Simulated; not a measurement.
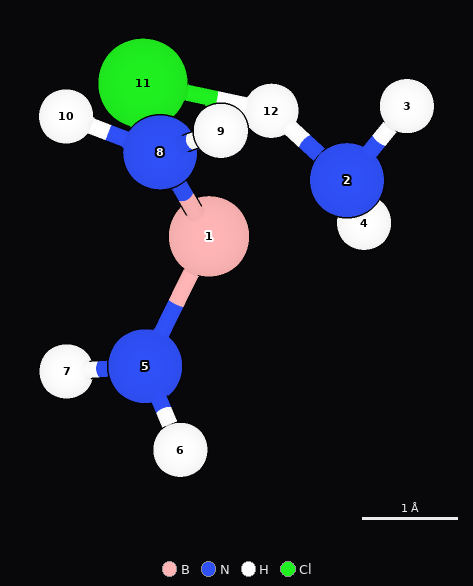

Figure 1. The starting structure (ball-and-stick view, seen at a tilt; atoms are numbered from 1 in the order of the input). Bond lengths as drawn: B–N 1.55 Å, Cl–H 1.40 Å and H–N 1.06 to 1.15 Å.

**Geometry relaxation, with input and output: BN₃H₇Cl**

System: BN₃H₇Cl.
Method: RKS r2SCAN/6-31G*.

The input holds or restrains some coordinates. It belongs to a series of runs on one base structure; here: pulled along the bonds that form and break, towards end B. Figures and captions count atoms from 1; the log counts them from 0 in places.

Input:
```yaml
crystal:
  periodic: [false, false, false]
  atoms:
    - { symbol: B, position_ang: [0.0, 0.0, 0.0] }
    - { symbol: "N", position_ang: [0.0, 0.0, 1.9] }
    - { symbol: H, position_ang: [-0.877, -0.2713, 2.43] }
    - { symbol: H, position_ang: [0.877, 0.2713, 2.43] }
    - { symbol: "N", position_ang: [1.3423, 0.0, -0.775] }
    - { symbol: H, position_ang: [1.8089, -0.9179, -1.0268] }
    - { symbol: H, position_ang: [1.7937, 0.9179, -1.0532] }
    - { symbol: "N", position_ang: [-1.3423, 0.0, -0.775] }
    - { symbol: H, position_ang: [-2.0112, -0.8164, -0.6764] }
    - { symbol: H, position_ang: [-1.5914, 0.8164, -1.4036] }
    - { symbol: Cl, position_ang: [-0.6285, 1.9511, 0.6811] }
    - { symbol: H, position_ang: [-0.3496, 1.0854, 1.745] }
basis:
  gaussian: { orbitals: "6-31G*" }
hamiltonian:
  xc: r2scan
relax:
  f_tol: 0.15
  max_steps: 25
  restrain:
    - { distance: [0, 10], at: 1.86, k: 30.0 }
    - { distance: [11, 1], at: 1.06, k: 30.0 }
    - { distance: [0, 1], at: 2.75, k: 30.0 }
    - { distance: [11, 10], at: 2.57, k: 30.0 }
```

Launched with:
```bash
dft run input.yaml --threads 2 --pin off --max-ram 3072MiB --backend cpu --events-out ev --progress --plain --runs-dir out
```

Output:
```
The last accepted step is kept in [file] (removed where the run ends without a failure and the disk answers)
Engine: dft, aarch64-unknown-linux-gnu
Functional definition: r2SCAN
  parameter k0 = 0.174
  parameter k1 = 0.065
  parameter a1 = 4.9479
  exchange = r2scan_x(k0 = k0, k1 = k1, a1 = a1)
  correlation = r2scan_c
1228 factors; their error is unknown
mean field evaluation 1: about -17763.1361 eV, gradient 8.3e1 eV
mean field evaluation 2: about -17721.5063 eV, gradient 1.4e2 eV
mean field evaluation 4: about -17776.4109 eV, gradient 1.0e1 eV
mean field evaluation 8: about -17776.6453 eV, gradient 1.3e-1 eV
mean field evaluation 16: about -17776.5845 eV, gradient 2.9e-3 eV
mean field -17776.58448347 eV, -653.2774303658 hartree, gradient 2.2e-5 eV, S^2 0.000000; 0 other end points of the search recorded, 0 dependent functions left out
the calculation of the forces begins
reference -17776.58449068 eV, -653.2774306307 hartree; 25, 25 occupied and 68, 68 virtual orbitals, 1228 factors
relax step   1: F+E_penalty+E_count = -17776.58448347 eV  Δ(F+E_penalty+E_count) = +0.000e0 eV  max|allowed force component| = 6.391e0 eV/Å  E_restraint = 32.85610000 eV  max|allowed force component, restraints' pulls added| = 3.302e1 eV/Å  Δτ_max = 0.0000 Å  (30 SCF iters, accepted)
  distance B 0 - Cl 10 = 2.1600 Å
  distance H 11 - N 1 = 1.1508 Å
  distance B 0 - N 1 = 1.9000 Å
  distance H 11 - Cl 10 = 1.3997 Å
these checks for a lower state are left out or cut short: starts, cluster_reference, orbital_swaps, neighbouring_geometries, increment
1228 factors; their error is unknown
mean field -17778.07254579 eV, -653.3321156475 hartree, gradient 1.6e-5 eV, S^2 0.000000; 0 other end points of the search recorded, 0 dependent functions left out
[... from here on the field's lines of each further geometry are left out, up to the last ...]
relax step   2: F+E_penalty+E_count = -17778.07254579 eV  Δ(F+E_penalty+E_count) = -1.488e0 eV  max|allowed force component| = 2.604e0 eV/Å  E_restraint = 16.27553224 eV  max|allowed force component, restraints' pulls added| = 2.268e1 eV/Å  Δτ_max = 0.1959 Å  (35 SCF iters, accepted)
relax step   3: F+E_penalty+E_count = -17778.55640859 eV  Δ(F+E_penalty+E_count) = -4.839e-1 eV  max|allowed force component| = 3.128e0 eV/Å  E_restraint = 5.61791467 eV  max|allowed force component, restraints' pulls added| = 1.327e1 eV/Å  Δτ_max = 0.1948 Å  (37 SCF iters, accepted)
relax step   4: F+E_penalty+E_count = -17779.08703234 eV  Δ(F+E_penalty+E_count) = -5.306e-1 eV  max|allowed force component| = 2.727e0 eV/Å  E_restraint = 1.05681543 eV  max|allowed force component, restraints' pulls added| = 5.716e0 eV/Å  Δτ_max = 0.1947 Å  (29 SCF iters, accepted)
relax step   5: F+E_penalty+E_count = -17780.09533554 eV  Δ(F+E_penalty+E_count) = -1.008e0 eV  max|allowed force component| = 2.774e0 eV/Å  E_restraint = 0.03389357 eV  max|allowed force component, restraints' pulls added| = 2.000e0 eV/Å  Δτ_max = 0.1910 Å  (28 SCF iters, accepted)
relax step   6: F+E_penalty+E_count = -17780.69950909 eV  Δ(F+E_penalty+E_count) = -6.042e-1 eV  max|allowed force component| = 2.134e0 eV/Å  E_restraint = 0.02066541 eV  max|allowed force component, restraints' pulls added| = 1.370e0 eV/Å  Δτ_max = 0.1995 Å  (27 SCF iters, accepted)
relax step   7: F+E_penalty+E_count = -17781.30384387 eV  Δ(F+E_penalty+E_count) = -6.043e-1 eV  max|allowed force component| = 1.010e0 eV/Å  E_restraint = 0.02515823 eV  max|allowed force component, restraints' pulls added| = 1.181e0 eV/Å  Δτ_max = 0.1945 Å  (27 SCF iters, accepted)
relax step   8: F+E_penalty+E_count = -17781.50571852 eV  Δ(F+E_penalty+E_count) = -2.019e-1 eV  max|allowed force component| = 7.874e-1 eV/Å  E_restraint = 0.01579049 eV  max|allowed force component, restraints' pulls added| = 7.541e-1 eV/Å  Δτ_max = 0.1994 Å  (27 SCF iters, accepted)
relax step   9: F+E_penalty+E_count = -17781.65968084 eV  Δ(F+E_penalty+E_count) = -1.540e-1 eV  max|allowed force component| = 7.560e-1 eV/Å  E_restraint = 0.01296577 eV  max|allowed force component, restraints' pulls added| = 4.272e-1 eV/Å  Δτ_max = 0.2000 Å  (27 SCF iters, accepted)
relax step  10: F+E_penalty+E_count = -17781.71947760 eV  Δ(F+E_penalty+E_count) = -5.980e-2 eV  max|allowed force component| = 7.630e-1 eV/Å  E_restraint = 0.01158566 eV  max|allowed force component, restraints' pulls added| = 4.221e-1 eV/Å  Δτ_max = 0.2000 Å  (35 SCF iters, accepted)
relax step  11: F+E_penalty+E_count = -17781.73106383 eV  Δ(F+E_penalty+E_count) = -1.159e-2 eV  max|allowed force component| = 8.688e-1 eV/Å  E_restraint = 0.01293499 eV  max|allowed force component, restraints' pulls added| = 6.729e-1 eV/Å  Δτ_max = 0.1914 Å  (28 SCF iters, accepted)
relax step  12: F+E_penalty+E_count = -17781.74536797 eV  Δ(F+E_penalty+E_count) = -1.430e-2 eV  max|allowed force component| = 7.325e-1 eV/Å  E_restraint = 0.01192511 eV  max|allowed force component, restraints' pulls added| = 2.005e-1 eV/Å  Δτ_max = 0.0424 Å  (30 SCF iters, accepted)
relax step  13: F+E_penalty+E_count = -17781.74624876 eV  Δ(F+E_penalty+E_count) = -8.808e-4 eV  max|allowed force component| = 7.999e-1 eV/Å  E_restraint = 0.01145409 eV  max|allowed force component, restraints' pulls added| = 1.842e-1 eV/Å  Δτ_max = 0.1007 Å  (29 SCF iters, accepted)
the calculation of the forces begins
reference -17781.74890351 eV, -653.4672193017 hartree; 25, 25 occupied and 68, 68 virtual orbitals, 1228 factors
relax step  14: F+E_penalty+E_count = -17781.74889635 eV  Δ(F+E_penalty+E_count) = -2.648e-3 eV  max|allowed force component| = 7.677e-1 eV/Å  E_restraint = 0.01229411 eV  max|allowed force component, restraints' pulls added| = 9.672e-2 eV/Å  Δτ_max = 0.0230 Å  (31 SCF iters, accepted)
  distance B 0 - Cl 10 = 1.8449 Å
  distance H 11 - N 1 = 1.0379 Å
  distance B 0 - N 1 = 2.7596 Å
  distance H 11 - Cl 10 = 2.5732 Å
1228 factors; their error is unknown
mean field evaluation 128: about -17781.7489 eV, gradient 7.8e-3 eV
```

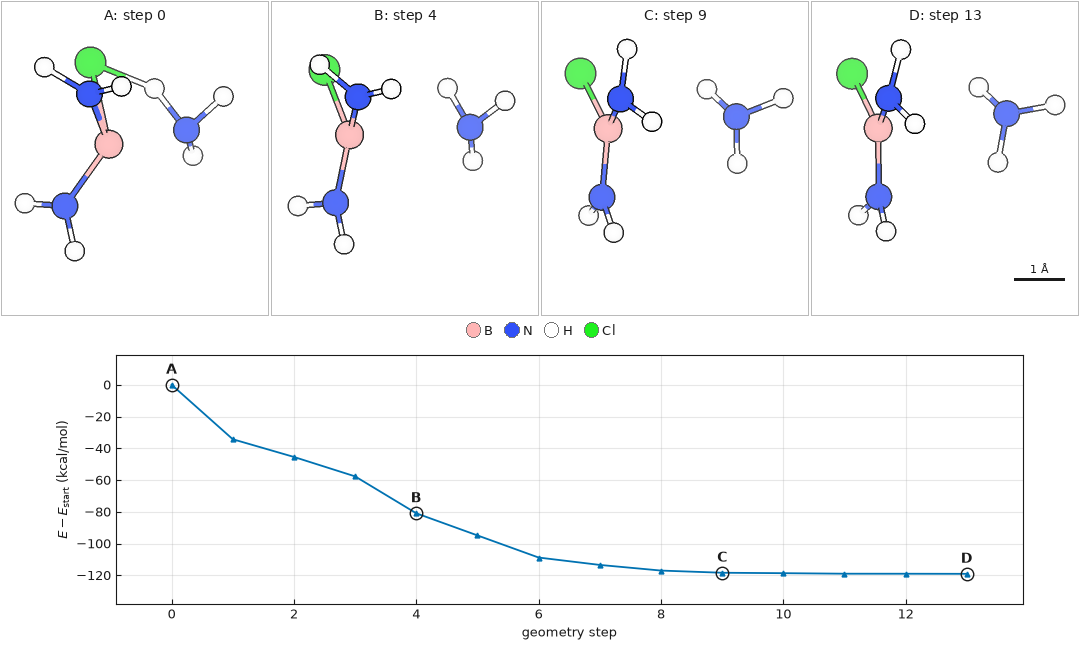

Figure 2. Frames of the restrained relaxation (ball-and-stick view, seen at a tilt) above the curves, on which the letters mark them (the first geometry is step 0 here and step 1 in the log).

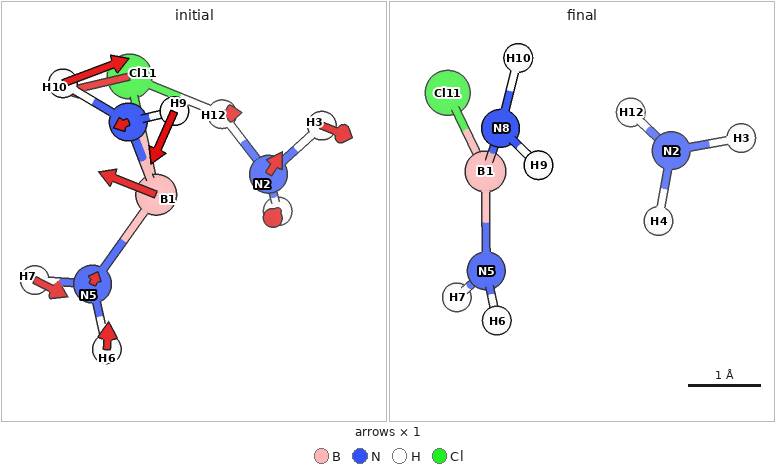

Figure 3. Before (left) and after (right) the restrained relaxation, at one scale (ball-and-stick view, seen at a tilt). The red arrows give the displacements, at true length. The largest move after the best rigid fit is that of H10, 1.02 Å. Largest moves by element: H 1.02 Å, Cl 1.00 Å, B 0.88 Å, N 0.39 Å. Distances before and after: Cl11–H12 1.400 → 2.573 Å, B1–Cl11 2.160 → 1.845 Å, B1–N5 1.550 → 1.412 Å, N2–H12 1.151 → 1.038 Å. Bonds break: Cl11–H12 (1.40 → 2.57 Å). Among the angles that change: N8–B1–Cl11 84.6° → 117.5°, H3–N2–H4 120.0° → 106.2°, H3–N2–H12 93.3° → 105.6°. The energy falls by 119.1 kcal/mol in 13 geometry steps. Largest force component: 6.4 eV/Å at the start, 0.77 eV/Å at the end. (Atoms are counted from 1 in the order of the input.)

```
mean field -17781.74889635 eV, -653.4672190384 hartree, gradient 2.1e-5 eV, S^2 0.000000; 1 other end points of the search recorded, 0 dependent functions left out
the calculation of the forces begins
reference -17781.74890351 eV, -653.4672193017 hartree; 25, 25 occupied and 68, 68 virtual orbitals, 1228 factors
Total energy: -17781.74890351 eV, -653.4672193017 hartree
Atom 0 at    -0.089097     0.633132    -0.598157 Å, force    -0.045944     0.522616    -0.158675 eV/Å
Atom 1 at    -0.348097     0.050093     2.086665 Å, force     0.075630     0.640379     0.278326 eV/Å
Atom 2 at    -0.551882    -0.200922     3.055357 Å, force    -0.002007    -0.008468    -0.012204 eV/Å
Atom 3 at     0.623132    -0.219847     1.921358 Å, force    -0.095764     0.025462     0.012061 eV/Å
Atom 4 at     1.214002     0.090023    -0.633680 Å, force     0.051427    -0.018705     0.015174 eV/Å
Atom 5 at     1.402008    -0.834321    -0.995579 Å, force    -0.012029     0.001580    -0.008056 eV/Å
Atom 6 at     2.031220     0.678407    -0.574363 Å, force    -0.003884     0.004277    -0.006410 eV/Å
Atom 7 at    -1.274775    -0.010494    -1.014878 Å, force     0.013581     0.013491     0.002344 eV/Å
Atom 8 at    -1.294765    -1.022386    -1.019555 Å, force     0.004600    -0.006495    -0.003473 eV/Å
Atom 9 at    -2.148074     0.369274    -0.676279 Å, force    -0.011792    -0.001178    -0.000664 eV/Å
Atom 10 at    -0.202874     2.415894    -0.137234 Å, force     0.036082    -0.405232    -0.204051 eV/Å
Atom 11 at    -0.338897     1.087647     2.062445 Å, force    -0.009898    -0.767727     0.085629 eV/Å
Dipole moment:     0.297838    -0.553698     0.207097 e Å
```

Trajectory as extended XYZ (Å, eV, eV/Å), 9 of the 14 frames kept, from step=1 to step=14:
```
12
Properties=species:S:1:pos:R:3:forces:R:3 step=1 energy=-17776.58448
B     0.0000    0.0000    0.0000   -0.4120   2.4898  -2.0944
N     0.0000    0.0000    1.9000   -0.1113  -1.3539   0.6027
H    -0.8770   -0.2713    2.4300    1.8832  -0.5584  -0.2310
H     0.8770    0.2713    2.4300   -1.1876  -1.5827  -0.4421
N     1.3423    0.0000   -0.7750   -0.9398  -0.1650   1.4706
H     1.8089   -0.9179   -1.0268   -0.6925   2.0153   0.3076
H     1.7937    0.9179   -1.0532   -0.6184  -1.9987   0.6304
N    -1.3423    0.0000   -0.7750    0.2716  -3.0490   0.8905
H    -2.0112   -0.8164   -0.6764    0.9258   1.7369  -0.6692
H    -1.5914    0.8164   -1.4036    0.4283  -1.8461   1.3525
Cl   -0.6285    1.9511    0.6811   -0.1526   6.3911  -3.4938
H    -0.3496    1.0854    1.7450    0.6054  -2.0793   1.6762
12
Properties=species:S:1:pos:R:3:forces:R:3 step=3 energy=-17778.55641
B    -0.0462    0.2055   -0.2666    0.4255   1.4539  -0.5218
N     0.0040   -0.0358    2.1275   -0.2782   0.8695  -3.1279
H    -0.8751   -0.3064    2.4846   -0.1314  -1.8737   2.1432
H     0.8915    0.2399    2.4777    0.8858  -1.5139   1.8526
N     1.3308    0.0095   -0.7610   -1.0322   0.3930   0.7926
H     1.7902   -0.8865   -1.0203   -0.7525   1.2255   0.1569
H     1.7913    0.8885   -1.0436    0.0199  -1.0059   0.4190
N    -1.3510   -0.0384   -0.7982   -0.1015  -1.5375  -0.6523
H    -2.0020   -0.8072   -0.6847    0.2672   0.1717  -0.4441
H    -1.5998    0.7811   -1.3830   -0.5426  -1.2599   0.7928
Cl   -0.6143    2.0854    0.3163    1.7304   1.3219  -0.3205
H    -0.2973    0.9008    2.0273   -0.4903   1.7555  -1.0905
12
Properties=species:S:1:pos:R:3:forces:R:3 step=4 energy=-17779.08703
B    -0.0596    0.3130   -0.3806    0.3221   0.5608  -0.0477
N     0.0059   -0.0528    2.1962   -0.7091   1.9229  -2.7274
H    -0.8759   -0.3629    2.5384    0.4315  -1.8295   1.9095
H     0.9171    0.1951    2.5243    0.4970  -1.6990   1.6944
N     1.3141    0.0254   -0.7504   -0.8147   0.5251   0.4858
H     1.7662   -0.8627   -1.0162   -0.7860   0.8485   0.1139
H     1.7977    0.8754   -1.0346    0.3524  -0.4852   0.3059
N    -1.3533   -0.0613   -0.8252    0.2206  -0.8589  -0.6662
H    -1.9966   -0.8171   -0.6915    0.0967  -0.3036  -0.2764
H    -1.6285    0.7567   -1.3722   -1.0538  -0.8496   0.3707
Cl   -0.5597    2.1309    0.1349    1.7489   0.8706  -0.1087
H    -0.3055    0.8968    2.1529   -0.3058   1.2981  -1.0538
12
Properties=species:S:1:pos:R:3:forces:R:3 step=6 energy=-17780.69951
B    -0.0643    0.4653   -0.5314   -0.0412  -0.4516   0.1697
N    -0.0420   -0.0583    2.1463   -0.8283   2.1339  -1.4487
H    -0.8416   -0.4594    2.6230    0.9216  -0.6301   0.9490
H     0.8963    0.0356    2.5237   -0.4338  -0.9567   0.8829
N     1.2952    0.0789   -0.7193   -0.8074   1.1799   0.2303
H     1.6804   -0.8148   -0.9545   -0.2104  -0.3494  -0.1846
H     1.9080    0.8623   -0.8896    0.3851  -0.1627   0.2179
N    -1.3384   -0.0902   -0.8532    0.2675   0.3506  -0.5157
H    -1.8972   -0.8917   -0.6047    0.4536  -0.0950  -0.0531
H    -1.8476    0.7115   -1.2128   -0.8336  -0.6390   0.2927
Cl   -0.3896    2.2642   -0.1162    0.8931   0.2642  -0.2691
H    -0.3373    0.9331    2.0648    0.2338  -0.6441  -0.2712
12
Properties=species:S:1:pos:R:3:forces:R:3 step=7 energy=-17781.30384
B    -0.0741    0.5207   -0.5868   -0.0763  -0.3723  -0.0751
N    -0.0773   -0.0410    2.1211   -0.0551   1.0099  -0.8177
H    -0.7781   -0.4661    2.7005   -0.1150  -0.2894   0.6372
H     0.8334   -0.0267    2.5690   -0.1171  -0.1931   0.2638
N     1.2721    0.1117   -0.7331    0.3525  -0.0429  -0.2695
H     1.6223   -0.8227   -0.9847   -0.5308   0.7775   0.1525
H     1.9704    0.8540   -0.7971   -0.1843  -0.5489   0.2140
N    -1.3318   -0.0858   -0.9016    0.1861   0.8548  -0.3009
H    -1.7917   -0.9367   -0.6303    0.4448  -0.3137   0.0876
H    -1.9896    0.6627   -1.0893   -0.3758  -0.3826   0.1995
Cl   -0.2795    2.3195   -0.1962    0.2956   0.0969  -0.2120
H    -0.3543    0.9468    2.0046    0.1755  -0.5962   0.1205
12
Properties=species:S:1:pos:R:3:forces:R:3 step=9 energy=-17781.65968
B    -0.0817    0.5970   -0.6146   -0.1193   0.0617  -0.1458
N    -0.1987   -0.0370    2.0694   -0.1651   0.6573   0.0316
H    -0.7562   -0.2949    2.8848    0.1645   0.0422   0.0396
H     0.7854   -0.1647    2.3071   -0.1452  -0.0232   0.0628
N     1.2440    0.1161   -0.6857    0.1440   0.0168  -0.1390
H     1.5019   -0.8011   -1.0363   -0.1824   0.2184   0.1054
H     2.0207    0.7641   -0.6228   -0.1410  -0.1883   0.0201
N    -1.3037   -0.0476   -0.9474   -0.0703   0.4272  -0.0436
H    -1.5062   -1.0235   -0.7651    0.2448   0.1359  -0.0071
H    -2.1218    0.5469   -0.8421    0.0799  -0.3645   0.0386
Cl   -0.2393    2.3955   -0.2160    0.1016  -0.2273  -0.1595
H    -0.3225    0.9856    1.9449    0.0884  -0.7560   0.1968
12
Properties=species:S:1:pos:R:3:forces:R:3 step=11 energy=-17781.73106
B    -0.0892    0.6235   -0.6153   -0.0433   0.5586  -0.0445
N    -0.3307    0.0575    2.0785    0.3149   0.2466   0.8688
H    -0.5979   -0.2154    3.0454    0.2147   0.1849  -0.6729
H     0.6645   -0.2058    1.9744   -0.6052   0.1934   0.0765
N     1.2215    0.0952   -0.6620   -0.1161   0.0324   0.0031
H     1.4107   -0.8387   -0.9946    0.0645  -0.0211  -0.0236
H     2.0372    0.6846   -0.5688   -0.0916  -0.0833  -0.0444
N    -1.2885   -0.0092   -1.0229   -0.0838  -0.1007   0.1030
H    -1.3118   -1.0263   -1.0375   -0.0090   0.2221   0.0041
H    -2.1588    0.3722   -0.6566    0.2914  -0.1275  -0.1177
Cl   -0.2001    2.4042   -0.1373    0.0239  -0.3677  -0.2188
H    -0.3351    1.0948    2.0727    0.0396  -0.7376   0.0663
12
Properties=species:S:1:pos:R:3:forces:R:3 step=12 energy=-17781.74537
B    -0.0909    0.6340   -0.6058   -0.0074   0.4812  -0.1839
N    -0.3260    0.0354    2.0775    0.0737   0.5538   0.4487
H    -0.5802   -0.2120    3.0398    0.0166   0.0464  -0.1690
H     0.6651   -0.1998    1.9866   -0.1352   0.0303  -0.0264
N     1.2133    0.0977   -0.6642    0.0132   0.0160   0.0439
H     1.4029   -0.8379   -0.9937    0.0031   0.0070  -0.0077
H     2.0329    0.6770   -0.5608   -0.0201  -0.0234  -0.0276
N    -1.2809   -0.0089   -1.0165   -0.0831   0.0242   0.0565
H    -1.3089   -1.0222   -1.0053    0.0171   0.0667  -0.0002
H    -2.1516    0.3826   -0.6764    0.0841  -0.0593  -0.0448
Cl   -0.2023    2.4186   -0.1462    0.0281  -0.4105  -0.1855
H    -0.3514    1.0719    2.0410    0.0099  -0.7325   0.0959
12
Properties=species:S:1:pos:R:3:forces:R:3 step=14 energy=-17781.74890
B    -0.0891    0.6331   -0.5982   -0.0459   0.5226  -0.1587
N    -0.3481    0.0501    2.0867    0.0756   0.6404   0.2783
H    -0.5519   -0.2009    3.0554   -0.0020  -0.0085  -0.0122
H     0.6231   -0.2198    1.9214   -0.0958   0.0255   0.0121
N     1.2140    0.0900   -0.6337    0.0514  -0.0187   0.0152
H     1.4020   -0.8343   -0.9956   -0.0120   0.0016  -0.0081
H     2.0312    0.6784   -0.5744   -0.0039   0.0043  -0.0064
N    -1.2748   -0.0105   -1.0149    0.0136   0.0135   0.0023
H    -1.2948   -1.0224   -1.0196    0.0046  -0.0065  -0.0035
H    -2.1481    0.3693   -0.6763   -0.0118  -0.0012  -0.0007
Cl   -0.2029    2.4159   -0.1372    0.0361  -0.4052  -0.2041
H    -0.3389    1.0876    2.0624   -0.0099  -0.7677   0.0856
```

Key numbers:

- outcome: converged under the restraints of the input
- total energy: −17781.7489 eV
- mean-field energy: −17781.7489 eV
- largest force (length of the vector) at the end, held atoms and coordinates included: 0.773 eV/Å
- hardware: 2 threads of Arm Neoverse V1, 24 GiB of memory available, shared host
- wall time: 51 s (CPU time 99 s)
- peak memory: 0.16 GiB
